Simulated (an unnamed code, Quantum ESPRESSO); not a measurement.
# Tl (P6_3/mmc): electron–phonon coupling with Quantum ESPRESSO

Aim: mode couplings and λ of Tl (P6_3/mmc) by double-delta sums in Quantum ESPRESSO. The first relaxation steps of the session are not shown, so no cell shown is the starting entry, unless a step says so.

Main program and level: the unnamed code and Quantum ESPRESSO 7.5; DFT PBE, scalar-relativistic, plane waves, PAW, in the first sound run; inputs show where later runs differ.

## 1. The cell after earlier relaxation steps

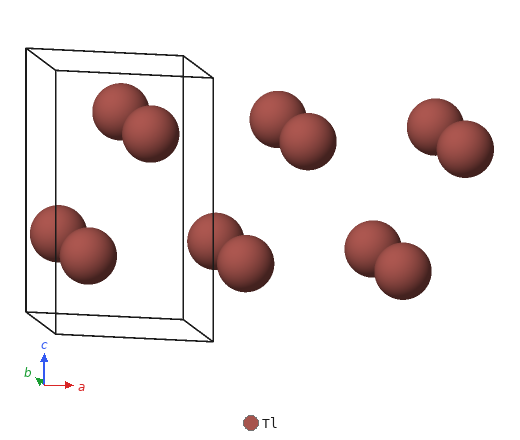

The cell as given, slightly off an axis (thallium brown). 3×2×1 cells are drawn.

## 2. Relaxing tightly for phonons

Phonons are second derivatives about the minimum, so the remaining forces must be small: the thresholds are tightened. Earlier relaxation steps are not shown.

Contents of input.yaml:

```yaml
crystal:
  lattice:
    - [3.5667920959, 0.0, 0.0]
    - [-1.7833960479, 3.0889325651, 0.0]
    - [0.0, 0.0, 5.681913574]
  atoms:
    - { symbol: Tl, position: [0.3333333333, 0.6666666667, 0.25] }
    - { symbol: Tl, position: [0.6666666667, 0.3333333333, 0.75] }
kpoints:
  mp_grid: { grid: [9, 9, 6] }
hamiltonian:
  xc: pbe
scf:
  occupations: { method: methfessel_paxton, width: 0.2 }
output:
  forces: true
  stress: true
  eigenvalues: true
relax:
  adjacent_minimum: "off"
  f_tol: 0.001
  max_steps: 60
  cell: { stress_tol: 0.01 }
```

Run with:

```
$ dft run input.yaml --threads 4 --pin off --max-ram 8192MiB --backend cpu --events-out ev --progress --plain --runs-dir out
```

Numbers of over 12 decimals in the logs are rounded to 6 here.

Output:

```text
[the first part of the log is left out]
  E_hartree    = 684.328858
  E_xc         = -461.037373
  E_vxc        = -283.648212  (∫ρ·V_xc dr)
  E_paw        = -20327.946145  (= ΣΔE_a)
  E_vpaw       = -544.929242  (= ΣTr[D̂ρ^β])
  E_aug_tail   = 0.000066  (compensation charges beyond the density's cutoff)
  E_ewald      = -2229.729387
  E_smearing   = 0.002258  (= −TS)
  E_closure    = 0.000000  (closes the sum)
  Σ components = -22888.319254   (vs F -22888.319254, Δ=0.00e0)
--- Forces (eV/Å), atoms counted from 1 ---
  atom   1  Tl    -0.00000000     0.00000000     0.00000000
  atom   2  Tl     0.00000000    -0.00000000     0.00000000
  max |Σ_I F_I| component: 9.25e-18 eV/Å
--- Stress (GPa, compression-positive) ---
       -0.007012       0.000000       0.000000
        0.000000      -0.007012       0.000000
        0.000000       0.000000      -0.006452
  P = ⅓ Tr σ = -0.0068 GPa (-0.068 kbar)
--- Band table (eV; the first three rows and the last of 48) ---
  k-point 0: bands = ["-2.4640", "-2.3024", "-2.2973", "-2.2973", "-2.2555", "-2.2555", "-2.2091", "-2.2091", "-1.9324", "-1.9324", "-0.2766", "4.0908", "6.7128", "16.4905", "16.4905", "18.3954", "18.3954"]
  k-point 1: bands = ["-2.4494", "-2.3182", "-2.3182", "-2.3064", "-2.2683", "-2.2683", "-2.1667", "-2.1667", "-1.9409", "-1.9409", "-0.1347", "3.2769", "7.8126", "16.6048", "16.6048", "17.7001", "18.2665"]
  k-point 2: bands = ["-2.4111", "-2.3341", "-2.3341", "-2.3252", "-2.2977", "-2.2977", "-2.0924", "-2.0924", "-1.9696", "-1.9696", "0.3005", "2.0609", "9.8831", "14.9799", "16.9296", "16.9296", "17.9009"]
  k-point 47: bands = ["-2.4235", "-2.4235", "-2.2417", "-2.2417", "-2.1534", "-2.1534", "-2.1301", "-2.1301", "-1.9232", "-1.9232", "4.9363", "4.9363", "8.4077", "8.4077", "9.4582", "9.4582", "16.3602"]
--- Relaxed structure (3 steps of the walk, 3 accepted, 1 SCFs on fresh bases) ---
  F+E_penalty+E_count = -22888.31925448 eV   max|allowed force component| = 3.701e-17 eV/Å   (the final SCF, on the basis selected at the relaxed cell)
  cell:  # Å, volume = 62.6186 Å³
    - [3.570696, -2.8899175552478617e-11, 0.0]
    - [-1.785348, 3.092313, 0.0]
    - [0.0, 0.0, 5.671093]
  atoms:
    - { symbol: Tl, position: [0.333333, 0.666667, 0.25] }
    - { symbol: Tl, position: [0.666667, 0.333333, 0.75] }
```

Run time: 2.6 s. Hardware: 4 threads of Arm Neoverse V1, shared host; peak memory 0.37 GiB.

Step by step:

```
step  energy less that of the first step (eV)  largest force component (eV/Å)  pressure (GPa)  volume (Å³)
   1                                   0.0000                          0.0000           -0.01        62.60
   2                                   0.0000                          0.0000            0.00        62.59
   3                                   0.0000                          0.0000           -0.01        62.62
   4                                   0.0000                          0.0000           -0.01        62.62
```

The log counts 1 steps on a newly chosen plane-wave basis, not all of them marked here; energy and pressure can jump at such steps.

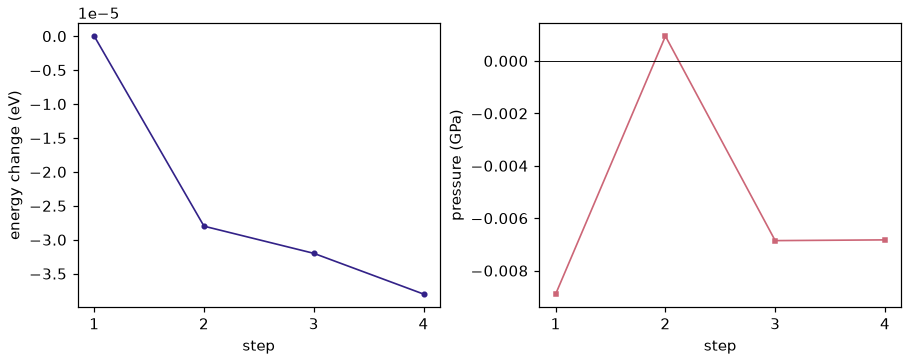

Energy and pressure along the relaxation.

```
conventional cell, symmetrised  before  after  change
                         a (Å)   3.567  3.571  +0.1 %
                         b (Å)   3.567  3.571  +0.1 %
                         c (Å)   5.682  5.671  -0.2 %
              volume (Å³/atom)   31.30  31.31  +0.0 %
```

Final coordinates:

```cif
data_structure
_symmetry_space_group_name_H-M 'P 1'
_symmetry_Int_Tables_number 1
_cell_length_a 3.5707
_cell_length_b 3.5707
_cell_length_c 5.6711
_cell_angle_alpha 90.000
_cell_angle_beta 90.000
_cell_angle_gamma 120.000
_cell_volume 62.62
loop_
_atom_site_label
_atom_site_type_symbol
_atom_site_fract_x
_atom_site_fract_y
_atom_site_fract_z
_atom_site_occupancy
Tl1 Tl 0.33333 0.66667 0.25000 1
Tl2 Tl 0.66667 0.33333 0.75000 1
```

Numbers from this step:

* pressure: -0.006826 GPa
* volume per atom: 31.31 Å³
* metallic on mesh: yes
* gap on the k-mesh: 0 eV

The largest force is now zero by symmetry and the largest stress component 0.0070 GPa.

## 3. Second program, ground state

ph.x needs a tightly converged ground state on the same k mesh; the cell is that of the step before.

This step: DFT PBE, scalar-relativistic, plane waves, GBRV ultrasoft pseudopotentials (Quantum ESPRESSO 7.5).

Contents of pw.in:

```
&control
   calculation = 'scf'
   prefix = 'x'
   outdir = './tmp'
   pseudo_dir = './pseudo'
   tprnfor = .true.
   tstress = .true.
/
&system
   ibrav = 4
   celldm(1) = 6.74763761
   celldm(3) = 1.58823194
   nat = 2
   ntyp = 1
   ecutwfc = 45.0
   ecutrho = 360.0
   occupations = 'smearing'
   smearing = 'fd'
   degauss = 0.00734986
   nbnd = 23
/
&electrons
   conv_thr = 1.0d-11
   mixing_beta = 0.5
/
ATOMIC_SPECIES
 Tl    204.3800  Tl.upf
ATOMIC_POSITIONS crystal
 Tl     0.333333333   0.666666667   0.250000000
 Tl     0.666666667   0.333333333   0.750000000
K_POINTS automatic
 9 9 6 0 0 0
```

Run with:

```
$ OMP_NUM_THREADS=1 mpirun -n 4 pw.x -nk 4 -in pw.in > pw.x.log
```

Output:

```text
Program PWSCF v.7.5

     This program is part of the open-source Quantum ESPRESSO suite
     for quantum simulation of materials; please cite
         "P. Giannozzi et al., J. Phys.:Condens. Matter 21 395502 (2009);
         "P. Giannozzi et al., J. Phys.:Condens. Matter 29 465901 (2017);
         "P. Giannozzi et al., J. Chem. Phys. 152 154105 (2020);
     in publications or presentations arising from this work. More details at

     G-vector sticks info
     --------------------
     sticks:   dense  smooth     PW     G-vecs:    dense   smooth      PW
     Sum        1135     559    163                48707    17175    2863

     Using Slab Decomposition

     bravais-lattice index     =            4
     lattice parameter (alat)  =       6.7476  a.u.
     unit-cell volume          =     422.5711 (a.u.)^3
     number of atoms/cell      =            2
     number of atomic types    =            1
     number of electrons       =        26.00
     number of Kohn-Sham states=           23
     kinetic-energy cutoff     =      45.0000  Ry
     charge density cutoff     =     360.0000  Ry
     scf convergence threshold =      1.0E-11
     mixing beta               =       0.5000
     number of iterations used =            8  plain     mixing
     Exchange-correlation= SLA  PW   PBE  PBE
                           (   1   4   3   4   0   0   0)

     celldm(1)=   6.747638  celldm(2)=   0.000000  celldm(3)=   1.588232
     celldm(4)=   0.000000  celldm(5)=   0.000000  celldm(6)=   0.000000

     crystal axes: (cart. coord. in units of alat)
               a(1) = (   1.000000   0.000000   0.000000 )
               a(2) = (  -0.500000   0.866025   0.000000 )
               a(3) = (   0.000000   0.000000   1.588232 )

     reciprocal axes: (cart. coord. in units 2 pi/alat)
               b(1) = (  1.000000  0.577350 -0.000000 )
               b(2) = (  0.000000  1.154701  0.000000 )
               b(3) = (  0.000000 -0.000000  0.629631 )

     PseudoPot. # 1 for Tl read from file:
     ./pseudo/Tl.upf
     Pseudo is Ultrasoft + core correction, Zval = 13.0
     Using radial grid of  899 points,  6 beta functions with:
                l(1) =   0
                l(2) =   0
                l(3) =   1
                l(4) =   1
                l(5) =   2
                l(6) =   2
     Q(r) pseudized with  6 coefficients,  rinner =    1.100   1.100   1.100
                                                       1.100   1.100

     atomic species   valence    mass     pseudopotential
     Tl               13.00   204.38000     Tl( 1.00)

     24 Sym. Ops., with inversion, found (12 have fractional translation)

   Cartesian axes

     site n.     atom                  positions (alat units)
         1        Tl     tau(   1) = (  -0.0000000   0.5773503   0.3970580  )
         2        Tl     tau(   2) = (   0.5000000   0.2886751   1.1911740  )

     number of k points=    48  Fermi-Dirac smearing, width (Ry)=  0.0073
                       cart. coord. in units 2pi/alat
        k(    1) = (   0.0000000   0.0000000   0.0000000), wk =   0.0041152
        k(    2) = (   0.0000000   0.0000000   0.1049385), wk =   0.0082305
        k(    3) = (   0.0000000   0.0000000   0.2098770), wk =   0.0082305
        k(    4) = (   0.0000000   0.0000000  -0.3148155), wk =   0.0041152
        k(    5) = (   0.0000000   0.1283001   0.0000000), wk =   0.0246914
        k(    6) = (   0.0000000   0.1283001   0.1049385), wk =   0.0493827
        k(    7) = (   0.0000000   0.1283001   0.2098770), wk =   0.0493827
        k(    8) = (   0.0000000   0.1283001  -0.3148155), wk =   0.0246914
        k(    9) = (   0.0000000   0.2566001   0.0000000), wk =   0.0246914
        k(   10) = (   0.0000000   0.2566001   0.1049385), wk =   0.0493827
        k(   11) = (   0.0000000   0.2566001   0.2098770), wk =   0.0493827
        k(   12) = (   0.0000000   0.2566001  -0.3148155), wk =   0.0246914
        k(   13) = (   0.0000000   0.3849002   0.0000000), wk =   0.0246914
        k(   14) = (   0.0000000   0.3849002   0.1049385), wk =   0.0493827
        k(   15) = (   0.0000000   0.3849002   0.2098770), wk =   0.0493827
        k(   16) = (   0.0000000   0.3849002  -0.3148155), wk =   0.0246914
[...]
k(   41) = (   0.2222222   0.5132002   0.0000000), wk =   0.0493827
        k(   42) = (   0.2222222   0.5132002   0.1049385), wk =   0.0987654
        k(   43) = (   0.2222222   0.5132002   0.2098770), wk =   0.0987654
        k(   44) = (   0.2222222   0.5132002  -0.3148155), wk =   0.0493827
        k(   45) = (   0.3333333   0.5773503   0.0000000), wk =   0.0082305
        k(   46) = (   0.3333333   0.5773503   0.1049385), wk =   0.0164609
        k(   47) = (   0.3333333   0.5773503   0.2098770), wk =   0.0164609
        k(   48) = (   0.3333333   0.5773503  -0.3148155), wk =   0.0082305

     Dense  grid:    48707 G-vectors     FFT dimensions: (  45,  45,  72)

     Smooth grid:    17175 G-vectors     FFT dimensions: (  30,  30,  48)

     Check: negative core charge=   -0.000002

     Initial potential from superposition of free atoms

     starting charge      25.9903, renormalised to      26.0000

     negative rho (up, down):  1.028E-01 0.000E+00
     Starting wfcs are   18 randomized atomic wfcs +    5 random wfcs

     Self-consistent Calculation

     iteration #  1     ecut=    45.00 Ry     beta= 0.50
     Davidson diagonalization with overlap
     ethr =  1.00E-02,  avg # of iterations =  6.5

     Threshold (ethr) on eigenvalues was too large:
     Diagonalizing with lowered threshold

     Davidson diagonalization with overlap
     c_bands:  1 eigenvalues not converged
     ethr =  3.31E-05,  avg # of iterations = 11.0

     negative rho (up, down):  1.034E-01 0.000E+00

     total energy              =    -289.93265485 Ry
     estimated scf accuracy    <       0.00918573 Ry

     iteration #  2     ecut=    45.00 Ry     beta= 0.50
     Davidson diagonalization with overlap
     ethr =  3.53E-05,  avg # of iterations =  2.0

     negative rho (up, down):  1.041E-01 0.000E+00

     total energy              =    -289.93426522 Ry
     estimated scf accuracy    <       0.00039441 Ry

     iteration #  3     ecut=    45.00 Ry     beta= 0.50
     Davidson diagonalization with overlap
     ethr =  1.52E-06,  avg # of iterations =  6.6

     negative rho (up, down):  1.048E-01 0.000E+00

     total energy              =    -289.93436303 Ry
     estimated scf accuracy    <       0.00008916 Ry

     iteration #  4     ecut=    45.00 Ry     beta= 0.50
[...]
iteration # 10     ecut=    45.00 Ry     beta= 0.50
     Davidson diagonalization with overlap
     ethr =  5.02E-13,  avg # of iterations =  2.0

     negative rho (up, down):  1.048E-01 0.000E+00

     End of self-consistent calculation

          k = 0.0000 0.0000 0.0000 (  2165 PWs)   bands (ev):

    -2.1578  -1.9965  -1.9902  -1.9902  -1.9484  -1.9484  -1.9032  -1.9032
    -1.6270  -1.6270   0.0161   4.3788   7.0124  16.7862  16.7862  18.6915
    18.6915  19.5139  19.6848  19.6962  22.0624  23.3275  23.3277

          k = 0.0000 0.0000 0.1049 (  2147 PWs)   bands (ev):

    -2.1433  -2.0112  -2.0112  -2.0005  -1.9611  -1.9611  -1.8606  -1.8606
    -1.6354  -1.6354   0.1579   3.5668   8.1105  16.9004  16.9004  17.9944
    18.5620  18.5620  19.5651  19.7028  21.7798  22.7371  22.9313

          k = 0.0000 0.0000 0.2099 (  2141 PWs)   bands (ev):

    -2.1050  -2.0271  -2.0271  -2.0192  -1.9906  -1.9906  -1.7865  -1.7865
    -1.6639  -1.6639   0.5927   2.3518  10.1806  15.2768  17.2247  17.2247
    18.1956  18.1956  19.6782  19.7455  21.4131  21.8655  22.5322

          k = 0.0000 0.0000-0.3148 (  2134 PWs)   bands (ev):

    -2.0575  -2.0575  -2.0181  -2.0181  -2.0181  -2.0181  -1.7159  -1.7159
    -1.7159  -1.7159   1.3297   1.3297  12.6136  12.6136  17.6969  17.6969
    17.6969  17.6969  19.7596  19.7596  21.3977  21.3977  22.5047

          k = 0.0000 0.1283 0.0000 (  2153 PWs)   bands (ev):

    -2.1344  -2.0315  -1.9538  -1.9496  -1.9354  -1.9257  -1.9214  -1.9103
    -1.6627  -1.6194   0.2295   4.5181   7.2805  14.7213  15.9510  17.2701
    19.0159  19.3120  19.6571  20.7677  21.3616  21.9314  23.0797

          k = 0.0000 0.1283 0.1049 (  2164 PWs)   bands (ev):

    -2.1231  -2.0281  -1.9885  -1.9815  -1.9624  -1.9233  -1.8667  -1.8628
    -1.6705  -1.6295   0.3728   3.7448   8.3304  14.8582  16.0922  16.9250
    18.1132  18.6798  19.2767  20.4011  21.7362  22.0160  22.8348

          k = 0.0000 0.1283 0.2099 (  2155 PWs)   bands (ev):

    -2.0948  -2.0345  -2.0110  -1.9959  -1.9874  -1.9536  -1.7966  -1.7901
    -1.6959  -1.6619   0.8097   2.5562  10.3418  15.1183  15.3133  16.5041
    16.7840  17.9356  18.9552  19.7379  22.0982  22.8069  22.9145

          k = 0.0000 0.1283-0.3148 (  2146 PWs)   bands (ev):

    -2.0617  -2.0617  -2.0054  -2.0054  -1.9834  -1.9834  -1.7395  -1.7395
    -1.7175  -1.7175   1.5447   1.5447  12.6919  12.6919  15.9216  15.9216
    17.1474  17.1474  19.2025  19.2025  22.5065  22.5065  23.2733

          k = 0.0000 0.2566 0.0000 (  2149 PWs)   bands (ev):

[...]
17.5118  18.2923  18.5488  20.3404  21.6527  21.7928  22.7922

          k = 0.0000 0.2566 0.1049 (  2158 PWs)   bands (ev):

[...]
17.4016  18.0530  18.4508  19.8051  20.6501  22.6049  23.4378

          k = 0.0000 0.2566 0.2099 (  2144 PWs)   bands (ev):

[...]
16.1723  17.0761  18.0873  19.1242  21.4874  23.7817  24.4937

          k = 0.0000 0.2566-0.3148 (  2152 PWs)   bands (ev):

[...]
16.1161  16.1161  18.4552  18.4552  23.4099  23.4099  24.5632

          k = 0.0000 0.3849 0.0000 (  2170 PWs)   bands (ev):

[...]
15.3183  17.5407  17.7012  19.4806  21.5695  22.4419  22.8871

          k = 0.0000 0.3849 0.1049 (  2160 PWs)   bands (ev):

[...]
15.9055  17.2142  17.6871  18.9335  21.1792  22.3878  23.0740

          k = 0.0000 0.3849 0.2099 (  2149 PWs)   bands (ev):

[...]
16.1469  16.2227  17.6429  18.5538  20.0179  23.4785  24.0821

          k = 0.0000 0.3849-0.3148 (  2154 PWs)   bands (ev):

[...]
15.2239  15.2239  17.9791  17.9791  21.3893  21.3893  25.8896

          k = 0.0000 0.5132 0.0000 (  2164 PWs)   bands (ev):

[...]
k = 0.0000 0.5132 0.1049 (  2159 PWs)   bands (ev):

[...]
k = 0.0000 0.5132 0.2099 (  2155 PWs)   bands (ev):

[...]
k = 0.0000 0.5132-0.3148 (  2150 PWs)   bands (ev):

[...]
k = 0.1111 0.1925 0.0000 (  2169 PWs)   bands (ev):

[...]
k = 0.1111 0.1925-0.3148 (  2146 PWs)   bands (ev):

[...]
k = 0.1111 0.3208-0.3148 (  2138 PWs)   bands (ev):

[...]
k = 0.1111 0.4491-0.3148 (  2152 PWs)   bands (ev):

[...]
k = 0.1111 0.5774-0.3148 (  2146 PWs)   bands (ev):

[...]
k = 0.2222 0.3849 0.1049 (  2150 PWs)   bands (ev):

[...]
k = 0.2222 0.3849 0.2099 (  2149 PWs)   bands (ev):

[...]
k = 0.2222 0.3849-0.3148 (  2156 PWs)   bands (ev):

[...]
k = 0.2222 0.5132 0.0000 (  2159 PWs)   bands (ev):

[...]
13.4917  13.6790  16.5316  21.3946  24.5440  24.8671  25.6113

          k = 0.2222 0.5132 0.1049 (  2155 PWs)   bands (ev):

[...]
13.0881  14.6066  17.3039  21.4864  22.9560  24.4659  24.5634

          k = 0.2222 0.5132 0.2099 (  2165 PWs)   bands (ev):

[...]
14.4787  16.1383  18.8072  20.8125  21.7055  22.1848  23.5338

          k = 0.2222 0.5132-0.3148 (  2168 PWs)   bands (ev):

[...]
16.2169  16.2169  19.9990  19.9990  21.2029  21.2029  22.8931

          k = 0.3333 0.5774 0.0000 (  2151 PWs)   bands (ev):

    -2.2011  -1.9935  -1.9935  -1.9312  -1.9312  -1.8928  -1.7770  -1.6592
    -1.6592  -1.6143   4.8132   4.8132   8.3564  11.0912  11.0912  12.1922
    12.4504  12.4504  15.8606  24.3380  24.3380  24.5014  26.1952

          k = 0.3333 0.5774 0.1049 (  2154 PWs)   bands (ev):

    -2.1664  -2.0422  -2.0422  -1.8923  -1.8923  -1.8865  -1.7841  -1.6566
    -1.6490  -1.6490   4.9002   4.9002   8.5248  10.1285  10.1285  11.6792
    13.6986  13.6986  16.5655  24.2465  24.2465  24.4854  24.4855

          k = 0.3333 0.5774 0.2099 (  2181 PWs)   bands (ev):

    -2.0967  -2.0967  -2.0695  -1.8732  -1.8577  -1.8577  -1.8029  -1.7647
    -1.6283  -1.6283   5.1007   5.1007   9.0111   9.1126   9.1126  10.7079
    15.5272  15.5272  18.1194  21.8706  21.8706  22.2256  24.7955

          k = 0.3333 0.5774-0.3148 (  2160 PWs)   bands (ev):

    -2.1174  -2.1174  -1.9357  -1.9357  -1.8467  -1.8467  -1.8234  -1.8234
    -1.6179  -1.6179   5.2198   5.2198   8.7107   8.7107   9.7651   9.7651
    16.6550  16.6550  20.0528  20.0528  20.5445  20.5445  25.3730

     the Fermi energy is     9.5396 ev

!    total energy              =    -289.93437671 Ry
     estimated scf accuracy    <          3.1E-12 Ry
     smearing contrib. (-TS)   =      -0.00184343 Ry
     internal energy E=F+TS    =    -289.93253327 Ry

     The total energy is F=E-TS. E is the sum of the following terms:
     one-electron contribution =     -46.54555029 Ry
     hartree contribution      =      44.64689914 Ry
     xc contribution           =    -124.15179509 Ry
     ewald contribution        =    -163.88208705 Ry

     convergence has been achieved in  10 iterations

     negative rho (up, down):  1.048E-01 0.000E+00

     Forces acting on atoms (cartesian axes, Ry/au):

     atom    1 type  1   force =     0.00000000   -0.00000000    0.00000000
     atom    2 type  1   force =     0.00000000    0.00000000    0.00000000

     Total force =     0.000000     Total SCF correction =     0.000000

     Computing stress (Cartesian axis) and pressure

     negative rho (up, down):  1.048E-01 0.000E+00
          total   stress  (Ry/bohr**3)                   (kbar)     P=       -1.85
  -0.00000935  -0.00000000   0.00000000           -1.38       -0.00        0.00
  -0.00000000  -0.00000935   0.00000000           -0.00       -1.38        0.00
   0.00000000   0.00000000  -0.00001908            0.00        0.00       -2.81

     Writing all to output data dir ./tmp/x.save/ :
     XML data file, charge density, pseudopotentials, collected wavefunctions

   JOB DONE.
```

Numbers from this step:

```
pressure : -0.1857 GPa
```

With these potentials, mesh and smearing the cell is at -0.19 GPa.

(Continued in part 2 of 5.)

[Logs are printed without paths, hosts, clocks, repeated set-up lines and the standing remarks that a program may print on its own settings, such as how far it seeks lower states.]

[Hosts, paths, dates, database ids (printed as entryN), source tags and the programs' standing remarks are cut or masked in the printed files.]
